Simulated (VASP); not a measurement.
# Gap, carriers and strain in SnH2, part 2 of 3

The runs below take SnH2 at its given cell and follow the band edges through several levels. The cell is generated by rule, not measured, and may not be a known phase.

VASP 6.6.1, plane waves and PAW; the level of theory is named at each step.

So far. Step 3 (Bands on a dense mesh): Of the bands kept, 2 cross the Fermi level on this path.

The structure was built from a prototype and need not be the compound's stable phase.

**4. Bands with spin-orbit coupling**

This step: PBEsol, spin-orbit coupling; plane waves and PAW (Sn_d, H); invented cell (VASP 6.6.1).

Spin-orbit coupling can split and shift the band edges, more so for heavy elements, so the bands are solved again with spinors.

INCAR reads:

```
SYSTEM = SnH2
PREC = Accurate
ENCUT = 400
EDIFF = 1E-06
NELM = 100
ISMEAR = 0
SIGMA = 0.02
LREAL = .FALSE.
ALGO = Normal
GGA = PS
LNONCOLLINEAR = .TRUE.
MAGMOM = 0 0 0 0 0 0 0 0 0
NBANDS = 28
GGA_COMPAT = .FALSE.
LASPH = .TRUE.
LSORBIT = .TRUE.
LORBIT = 11
LWAVE = .FALSE.
LCHARG = .FALSE.
KPAR = 4
ISIF = 2
```

POSCAR reads:

```
SnH2
1.0
    0.0000000000      2.8220900000      2.8220900000
    2.8220900000      0.0000000000      2.8220900000
    2.8220900000      2.8220900000      0.0000000000
Sn H
1 2
Direct
    0.0000000000      0.0000000000      0.0000000000
    0.2500000000      0.2500000000      0.2500000000
    0.7500000000      0.7500000000      0.7500000000
```

KPOINTS reads:

```
Automatic mesh
0
Gamma
8 8 8
0 0 0
```

KPOINTS_OPT reads:

```
Line mode
16
Line-mode
Reciprocal
  0.00000000   0.00000000   0.00000000 GAMMA
  0.50000000   0.00000000   0.50000000 X

  0.50000000   0.00000000   0.50000000 X
  0.50000000   0.25000000   0.75000000 W

  0.50000000   0.25000000   0.75000000 W
  0.37500000   0.37500000   0.75000000 K

  0.37500000   0.37500000   0.75000000 K
  0.00000000   0.00000000   0.00000000 GAMMA

  0.00000000   0.00000000   0.00000000 GAMMA
  0.50000000   0.50000000   0.50000000 L

  0.50000000   0.50000000   0.50000000 L
  0.62500000   0.25000000   0.62500000 U

  0.62500000   0.25000000   0.62500000 U
  0.50000000   0.25000000   0.75000000 W

  0.50000000   0.25000000   0.75000000 W
  0.50000000   0.50000000   0.50000000 L

  0.50000000   0.50000000   0.50000000 L
  0.37500000   0.37500000   0.75000000 K

  0.62500000   0.25000000   0.62500000 U
  0.50000000   0.00000000   0.50000000 X
```

The projector-augmented-wave data sets are Sn_d and H (PBE family, release 64).

Run with:

```
$ mpirun -np 4 vasp_ncl
```

The log of the run:

```text
[... set-up lines as in an earlier step ...]
 entering main loop
       N       E                     dE             d eps       ncg     rms          rms(c)
DAV:   1     0.120886427406E+03    0.12089E+03   -0.64526E+03  1644   0.126E+03
DAV:   2     0.629078988415E+01   -0.11460E+03   -0.10931E+03  1632   0.363E+02
DAV:   3    -0.900267778032E+01   -0.15293E+02   -0.15068E+02  1980   0.120E+02
DAV:   4    -0.959892858182E+01   -0.59625E+00   -0.59501E+00  1880   0.259E+01
DAV:   5    -0.961891447667E+01   -0.19986E-01   -0.19985E-01  2352   0.451E+00    0.306E+00
DAV:   6    -0.930035706481E+01    0.31856E+00   -0.15596E-01  2088   0.488E+00    0.141E+00
DAV:   7    -0.925042506444E+01    0.49932E-01   -0.18162E-01  1956   0.288E+00    0.496E-01
DAV:   8    -0.925068399076E+01   -0.25893E-03   -0.18460E-02  1856   0.127E+00    0.289E-01
DAV:   9    -0.925209485823E+01   -0.14109E-02   -0.27072E-03  2156   0.691E-01    0.102E-01
DAV:  10    -0.925188440506E+01    0.21045E-03   -0.11879E-03  2056   0.445E-01    0.449E-02
DAV:  11    -0.925184370350E+01    0.40702E-04   -0.16685E-04  2096   0.119E-01    0.111E-02
DAV:  12    -0.925184973324E+01   -0.60297E-05   -0.24533E-05  1740   0.315E-02    0.842E-03
DAV:  13    -0.925184979521E+01   -0.61972E-07   -0.18118E-06  1540   0.102E-02
   1 F= -.92518498E+01 E0= -.92513385E+01  d E =-.102266E-02  mag=     0.0000     0.0000    -0.0000
 Start KPOINTS_OPT (optional k-point list driver)
k-point batch [1-29\160]
       N       E                     dE             ncg
DAV:   1    -0.134496492361E+04   -0.11093E+05     1668
DAV:   2    -0.463005951621E+04   -0.32851E+04     1660
DAV:   3    -0.507302221101E+04   -0.44296E+03     2044
DAV:   4    -0.508911400257E+04   -0.16092E+02     1888
DAV:   5    -0.508964763761E+04   -0.53364E+00     2436
DAV:   6    -0.508965348710E+04   -0.58495E-02     1944
DAV:   7    -0.508965368550E+04   -0.19839E-03     2492
DAV:   8    -0.508965368797E+04   -0.24768E-05     1652
DAV:   9    -0.508965368810E+04   -0.13250E-06     1288
[...]
k-point batch [146-160\160]
       N       E                     dE             ncg
DAV:   1     0.559855677114E+04   -0.81483E+04      860
DAV:   2     0.390898294950E+04   -0.16896E+04      888
DAV:   3     0.369089393428E+04   -0.21809E+03     1064
DAV:   4     0.368327261842E+04   -0.76213E+01      940
DAV:   5     0.368301962824E+04   -0.25299E+00     1312
DAV:   6     0.368301784336E+04   -0.17849E-02      964
DAV:   7     0.368301776141E+04   -0.81949E-04     1320
DAV:   8     0.368301776055E+04   -0.86681E-06      780
```

Run time: 33 s. Hardware: 4 MPI ranks of Intel Xeon 6975P-C (Granite Rapids), shared host; peak memory 1.1 GiB; 2.2 min of CPU time.

OUTCAR, selected parts (step 4):

```text
The static configuration has the point symmetry O_h .

 Found     29 irreducible k-points:

   k-points           NKPTS =     29   k-points in BZ     NKDIM =     29   number of bands    NBANDS=     28

   NELECT =      16.0000    total number of electrons

 E-fermi :   4.1860

 k-point     1 :       0.0000    0.0000    0.0000
  band No.  band energies     occupation
    ...
     10     -17.0895      1.00000
     11      -6.0972      1.00000
     12      -6.0972      1.00000
     13       3.6066      1.00000
     14       3.6066      1.00000
     15       7.2991      0.00000
     16       7.2991      0.00000
     17       7.7015      0.00000
     18       7.7015      0.00000
     19       8.1170      0.00000
    ...

 k-point     2 :       0.1250    0.0000    0.0000
  band No.  band energies     occupation
    ...
     10     -17.0870      1.00000
     11      -5.8875      1.00000
     12      -5.8875      1.00000
     13       3.2865      1.00000
     14       3.2865      1.00000
     15       5.6407      0.00000
     16       5.6407      0.00000
     17       7.3293      0.00000
     18       7.3293      0.00000
     19       7.8434      0.00000
    ...

  Total       -2.0943035     -2.0943035     -2.0943035      0.0000000     -0.0000000     -0.0000000
  in kB      -74.6461850    -74.6461850    -74.6461850      0.0000000     -0.0000000     -0.0000000
  external PRESSURE =     -74.6461850 kB  Pullay stress =       0.0000000 kB

 POSITION                                       TOTAL-FORCE (eV/Angst)
 -----------------------------------------------------------------------------------
      0.00000      0.00000      0.00000        -0.000000      0.000000      0.000000
      1.41105      1.41105      1.41105         0.000000      0.000000      0.000000
      4.23314      4.23314      4.23314        -0.000000     -0.000000     -0.000000
 -----------------------------------------------------------------------------------
    total drift:                               -0.000000     -0.000000      0.000000

  FREE ENERGIE OF THE ION-ELECTRON SYSTEM (eV)
  ---------------------------------------------------
  free  energy   TOTEN  =        -9.2518497952 eV

  energy  without entropy=       -9.2508271304  energy(sigma->0) =       -9.25133846

 Spin-Orbit-Coupling matrix elements
 Ion:    1  E_soc:     -0.0852622
 Ion:    2  E_soc:      0.0000000
 Ion:    3  E_soc:      0.0000000

 total charge
# of ion       s       p       d       tot
------------------------------------------
    1        1.358   0.646   9.983  11.987
    2        0.450   0.005   0.000   0.455
    3        0.450   0.005   0.000   0.455
--------------------------------------------------
tot          2.258   0.657   9.983  12.898

 magnetization (x)
# of ion       s       p       d       tot
------------------------------------------
    1       -0.000   0.000   0.000  -0.000
    2        0.000   0.000   0.000   0.000
    3        0.000   0.000   0.000   0.000
--------------------------------------------------
tot          0.000   0.000   0.000   0.000

 magnetization (y)
# of ion       s       p       d       tot
------------------------------------------
    1       -0.000   0.000   0.000  -0.000
    2        0.000   0.000   0.000   0.000
    3        0.000   0.000   0.000   0.000
--------------------------------------------------
tot         -0.000   0.000   0.000  -0.000

 magnetization (z)
# of ion       s       p       d       tot
------------------------------------------
    1       -0.000  -0.000   0.000  -0.000
    2       -0.000   0.000   0.000  -0.000
    3       -0.000   0.000   0.000  -0.000
--------------------------------------------------
tot         -0.000  -0.000   0.000  -0.000

[... 7 parts as in an earlier step ...]

[... 5 further parts left out ...]
```

LASPH is switched on together with spin-orbit coupling, so the change from the scalar run holds both.

This step gave:

| Quantity | Value |
| --- | --- |
| electronic steps | 13 |
| bands | 28 |
| irreducible k points | 29 |
| free energy (TOTEN) | -9.252 eV |
| energy at zero smearing | -9.251 eV |
| Fermi energy | 4.186 eV |
| pressure | -7.465 GPa |

The spin moment in the PAW sphere vanishes on all atoms.

On-site spin-orbit energy by atom:

| atom | on-site spin-orbit energy (eV) |
| --- | --- |
| Sn1 | -0.0853 |
| H2 | 0.0000 |
| H3 | 0.0000 |

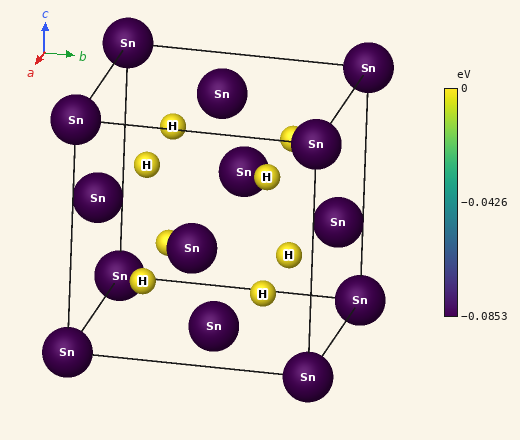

Atoms coloured by on-site spin-orbit energy. Some periodic images of atoms are drawn too.

The electronic bands at the labelled points (eV, zero at the Fermi level; # counts the bands kept):

| point | #3 | #4 | #5 | #6 | #7 | #8 | #9 | #10 |
| --- | --- | --- | --- | --- | --- | --- | --- | --- |
| Γ | -0.58 | -0.58 | 3.11 | 3.11 | 3.52 | 3.52 | 3.93 | 3.93 |
| X | -5.71 | -5.71 | -2.12 | -2.12 | 0.28 | 0.28 | 0.62 | 0.62 |
| W | -4.60 | -4.60 | -4.49 | -4.49 | -0.57 | -0.57 | 4.47 | 4.47 |
| K | -5.12 | -5.12 | -3.63 | -3.63 | 0.95 | 0.95 | 1.41 | 1.41 |
| Γ | -0.58 | -0.58 | 3.11 | 3.11 | 3.52 | 3.52 | 3.93 | 3.93 |
| L | -5.56 | -5.56 | 0.08 | 0.08 | 2.22 | 2.22 | 2.70 | 2.70 |
| U | -5.12 | -5.12 | -3.63 | -3.63 | 0.95 | 0.95 | 1.41 | 1.41 |
| W | -4.60 | -4.60 | -4.49 | -4.49 | -0.57 | -0.57 | 4.47 | 4.47 |
| L | -5.56 | -5.56 | 0.08 | 0.08 | 2.22 | 2.22 | 2.70 | 2.70 |
| K | -5.12 | -5.12 | -3.63 | -3.63 | 0.95 | 0.95 | 1.41 | 1.41 |
| jump to U | -5.12 | -5.12 | -3.63 | -3.63 | 0.95 | 0.95 | 1.41 | 1.41 |
| X | -5.71 | -5.71 | -2.12 | -2.12 | 0.28 | 0.28 | 0.62 | 0.62 |

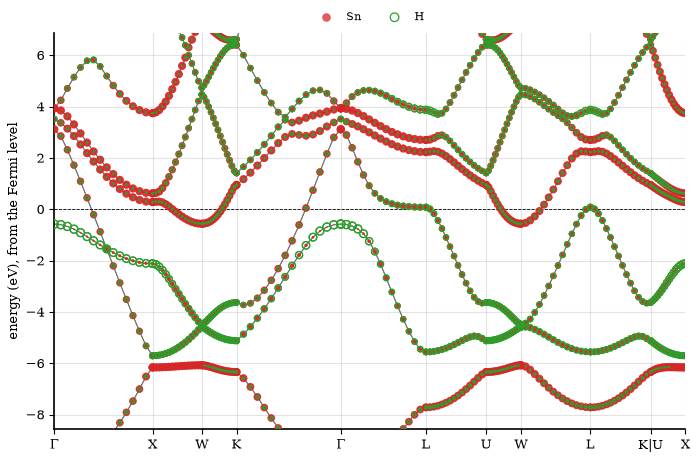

Electronic bands along the path; dots are coloured as in the legend, and their area grows with the weight.

**5. Orbitals for bands with HSE06, ENCUT 400**

This step: PBE; plane waves and PAW (Sn_d, H); invented cell (VASP 6.6.1).

The hybrid starts from PBE orbitals, which saves many expensive cycles.

INCAR reads:

```
SYSTEM = SnH2
PREC = Accurate
ENCUT = 400
EDIFF = 1E-05
NELM = 100
ISMEAR = 0
SIGMA = 0.02
LREAL = .FALSE.
ALGO = Normal
GGA = PE
NBANDS = 14
LORBIT = 11
LWAVE = .TRUE.
LCHARG = .FALSE.
KPAR = 4
```

POSCAR is that of step 4.

KPOINTS reads:

```
Automatic mesh
0
Gamma
4 4 4
0 0 0
```

Run with:

```
$ mpirun -np 4 vasp_std
```

The log of the run:

```text
[banner, memory and clock lines left out]
running    4 mpi-ranks, on    1 nodes
 distrk:  each k-point on    1 cores,    4 groups
 distr:  one band on    1 cores,    1 groups

 POSCAR found type information on POSCAR SnH
 POSCAR found :  2 types and       3 ions
 LDA part: xc-table for (Slater+PW92), standard interpolation
 POSCAR, INCAR and KPOINTS ok, starting setup
 FFT: planning ... GRIDC
 FFT: planning ... GRID_SOFT
 FFT: planning ... GRID
 WAVECAR not read
 entering main loop
       N       E                     dE             d eps       ncg     rms          rms(c)
DAV:   1     0.795563629933E+02    0.79556E+02   -0.65663E+03   230   0.114E+03
DAV:   2    -0.309788557965E+01   -0.82654E+02   -0.78638E+02   236   0.293E+02
DAV:   3    -0.927602072132E+01   -0.61781E+01   -0.61492E+01   290   0.751E+01
DAV:   4    -0.942334428853E+01   -0.14732E+00   -0.14731E+00   254   0.131E+01
DAV:   5    -0.942956052446E+01   -0.62162E-02   -0.62162E-02   336   0.233E+00    0.341E+00
DAV:   6    -0.905225344242E+01    0.37731E+00   -0.23058E-01   284   0.480E+00    0.152E+00
DAV:   7    -0.897964484908E+01    0.72609E-01   -0.18283E-01   266   0.271E+00    0.321E-01
DAV:   8    -0.898340045546E+01   -0.37556E-02   -0.26220E-02   272   0.182E+00    0.124E-01
DAV:   9    -0.898381661817E+01   -0.41616E-03   -0.76324E-04   284   0.277E-01    0.653E-02
DAV:  10    -0.898390741342E+01   -0.90795E-04   -0.22266E-04   248   0.170E-01    0.245E-02
DAV:  11    -0.898392156411E+01   -0.14151E-04   -0.34051E-05   268   0.650E-02    0.115E-02
DAV:  12    -0.898391851958E+01    0.30445E-05   -0.40181E-06   154   0.251E-02
   1 F= -.89839185E+01 E0= -.89832482E+01  d E =-.134066E-02
 writing wavefunctions
```

Run time: 1.6 s. Hardware: 4 MPI ranks; peak memory 0.55 GiB; 4.3 s of CPU time.

Parts of OUTCAR (step 5):

```text
   k-points           NKPTS =      8   k-points in BZ     NKDIM =      8   number of bands    NBANDS=     14

   NELECT =      16.0000    total number of electrons

 E-fermi :   4.6015

 k-point     1 :       0.0000    0.0000    0.0000
  band No.  band energies     occupation
    ...
      3     -17.5461      2.00000
      4     -17.5403      2.00000
      5     -17.5403      2.00000
      6      -5.9469      2.00000
      7       3.6007      2.00000
      8       7.7182      0.00000
      9       8.0160      0.00000
     10       8.0160      0.00000
     11       8.0160      0.00000
     12      11.8812      0.00000
    ...

  Total       -1.5654689     -1.5654689     -1.5654689      0.0000000     -0.0000000     -0.0000000
  in kB      -55.7972062    -55.7972062    -55.7972062      0.0000000     -0.0000000     -0.0000000
  external PRESSURE =     -55.7972062 kB  Pullay stress =       0.0000000 kB

 POSITION                                       TOTAL-FORCE (eV/Angst)
 -----------------------------------------------------------------------------------
      0.00000      0.00000      0.00000         0.000000      0.000000      0.000000
      1.41105      1.41105      1.41105         0.000000      0.000000      0.000000
      4.23314      4.23314      4.23314        -0.000000     -0.000000     -0.000000
 -----------------------------------------------------------------------------------
    total drift:                               -0.000000     -0.000000      0.000000

  FREE ENERGIE OF THE ION-ELECTRON SYSTEM (eV)
  ---------------------------------------------------
  free  energy   TOTEN  =        -8.9839185196 eV

  energy  without entropy=       -8.9825778619  energy(sigma->0) =       -8.98324819

[... 6 parts as in an earlier step ...]

[... 10 further parts left out ...]
```

The k-mesh is coarse for a metal.

This step gave:

- electronic steps: 12
- bands: 14
- irreducible k points: 8
- free energy (TOTEN): -8.984 eV
- energy at zero smearing: -8.983 eV
- Fermi energy: 4.601 eV
- pressure: -5.580 GPa

The run ends at a pressure of -5.58 GPa.

**6. Bands with HSE06**

This step: HSE06; plane waves and PAW (Sn_d, H); invented cell (VASP 6.6.1).

A quarter of screened exact exchange corrects much of the semilocal gap error; its cost forces a coarser mesh.

INCAR reads:

```
SYSTEM = SnH2
PREC = Accurate
ENCUT = 400
EDIFF = 1E-06
NELM = 100
ISMEAR = 0
SIGMA = 0.02
LREAL = .FALSE.
ALGO = Normal
LHFCALC = .TRUE.
AEXX = 0.25
GGA = PE
HFSCREEN = 0.2
LASPH = .TRUE.
NBANDS = 14
PRECFOCK = Fast
LORBIT = 11
LWAVE = .FALSE.
LCHARG = .FALSE.
KPAR = 4
ISIF = 2
```

POSCAR is that of step 5.

KPOINTS is that of step 5.

KPOINTS_OPT: that of step 4 with these lines changed.

```diff
@@ -1,3 +1,3 @@
 Line mode
-16
+8
 Line-mode
```

The WAVECAR or CHGCAR of an earlier step is read.

Run with:

```
$ mpirun -np 4 vasp_std
```

The log of the run:

```text
[banner, memory and clock lines left out]
running    4 mpi-ranks, on    1 nodes
[...]
LDA part: xc-table for (Slater+PW92), standard interpolation
 found WAVECAR, reading the header
 POSCAR, INCAR and KPOINTS ok, starting setup
[...]
reading WAVECAR
 the WAVECAR file was read successfully
 initial charge from wavefunction
 entering main loop
       N       E                     dE             d eps       ncg     rms          rms(c)
DAV:   1    -0.104506517232E+02   -0.10451E+02   -0.29492E-01   248   0.584E+00    0.390E-01
DAV:   2    -0.104540386474E+02   -0.33869E-02   -0.11621E-02   252   0.923E-01    0.340E-01
DAV:   3    -0.104538905092E+02    0.14814E-03   -0.71842E-04   278   0.299E-01    0.221E-01
DAV:   4    -0.104538517306E+02    0.38779E-04   -0.11900E-04   256   0.126E-01    0.138E-01
DAV:   5    -0.104538537529E+02   -0.20222E-05   -0.33527E-05   238   0.571E-02    0.846E-02
DAV:   6    -0.104538572653E+02   -0.35125E-05   -0.55423E-06   288   0.256E-02    0.509E-02
DAV:   7    -0.104538588870E+02   -0.16217E-05   -0.16672E-06   188   0.131E-02    0.309E-02
DAV:   8    -0.104538598252E+02   -0.93821E-06   -0.29237E-07   112   0.626E-03
   1 F= -.10453860E+02 E0= -.10453189E+02  d E =-.134066E-02
 Start KPOINTS_OPT (optional k-point list driver)
k-point batch [1-8\80]
       N       E                     dE             ncg
DAV:   1    -0.665823551815E+03   -0.29843E+04      224
DAV:   2    -0.153474467434E+04   -0.86892E+03      224
DAV:   3    -0.160187465480E+04   -0.67130E+02      278
DAV:   4    -0.160389808472E+04   -0.20234E+01      284
DAV:   5    -0.160396555450E+04   -0.67470E-01      340
DAV:   6    -0.160396823914E+04   -0.26846E-02      328
DAV:   7    -0.160396826416E+04   -0.25018E-04      322
DAV:   8    -0.160396826438E+04   -0.22777E-06      202
k-point batch [9-16\80]
|                     _     ____    _    _    _____     _                     |
|                    | |   |  _ \  | |  | |  / ____|   | |                    |
|                    | |   | |_) | | |  | | | |  __    | |                    |
|                    |_|   |  _ <  | |  | | | | |_ |   |_|                    |
|                     _    | |_) | | |__| | | |__| |    _                     |
|                    (_)   |____/   \____/   \_____|   (_)                    |
|                                                                             |
|                                                                             |
|     internal error in CHECK_GEN_LAYOUT: G-vectors changed at ik:10 old:     |
|     792 new: 791                                                            |
|                                                                             |
|     If you are not a developer, you should not encounter this problem.      |
|     Please submit a bug report.                                             |
|                                                                             |

|                     _     ____    _    _    _____     _                     |
|                    | |   |  _ \  | |  | |  / ____|   | |                    |
|                    | |   | |_) | | |  | | | |  __    | |                    |
|                    |_|   |  _ <  | |  | | | | |_ |   |_|                    |
|                     _    | |_) | | |__| | | |__| |    _                     |
|                    (_)   |____/   \____/   \_____|   (_)                    |
|                                                                             |
|                                                                             |
|     internal error in CHECK_GEN_LAYOUT: G-vectors changed at ik:10 old:     |
|     792 new: 791                                                            |
|                                                                             |
|     If you are not a developer, you should not encounter this problem.      |
|     Please submit a bug report.                                             |
|                                                                             |

|                     _     ____    _    _    _____     _                     |
|                    | |   |  _ \  | |  | |  / ____|   | |                    |
|                    | |   | |_) | | |  | | | |  __    | |                    |
|                    |_|   |  _ <  | |  | | | | |_ |   |_|                    |
|                     _    | |_) | | |__| | | |__| |    _                     |
|                    (_)   |____/   \____/   \_____|   (_)                    |
|                                                                             |
|                                                                             |
|     internal error in CHECK_GEN_LAYOUT: G-vectors changed at ik:10 old:     |
|     792 new: 791                                                            |
|                                                                             |
|     If you are not a developer, you should not encounter this problem.      |
|     Please submit a bug report.                                             |
|                                                                             |

|                     _     ____    _    _    _____     _                     |
|                    | |   |  _ \  | |  | |  / ____|   | |                    |
|                    | |   | |_) | | |  | | | |  __    | |                    |
|                    |_|   |  _ <  | |  | | | | |_ |   |_|                    |
|                     _    | |_) | | |__| | | |__| |    _                     |
|                    (_)   |____/   \____/   \_____|   (_)                    |
|                                                                             |
|                                                                             |
|     internal error in CHECK_GEN_LAYOUT: G-vectors changed at ik:10 old:     |
|     792 new: 791                                                            |
|                                                                             |
|     If you are not a developer, you should not encounter this problem.      |
|     Please submit a bug report.                                             |
|                                                                             |

1
1
1
1
```

Run time: 18 s. Hardware: 4 MPI ranks.

The run ended with an error.

VASP's message: “internal error in CHECK_GEN_LAYOUT: G-vectors changed at ik:10 old: 792 new: 791”. No number of this run is used.

(Part 2 of 3 ends here.)

[Lines on the potential files, build, host, timing and source positions are cut from VASP's logs without a mark.]

[Logs are printed without paths, hosts, clocks, repeated set-up lines and the standing remarks that a program may print on its own settings, such as how far it seeks lower states.]

[Hosts, paths, dates, database ids (printed as entryN), source tags and the programs' standing remarks are cut or masked in the printed files.]

[In band tables of VASP the shares of atoms and orbitals are scaled to a sum of 1 inside the atoms' spheres.]
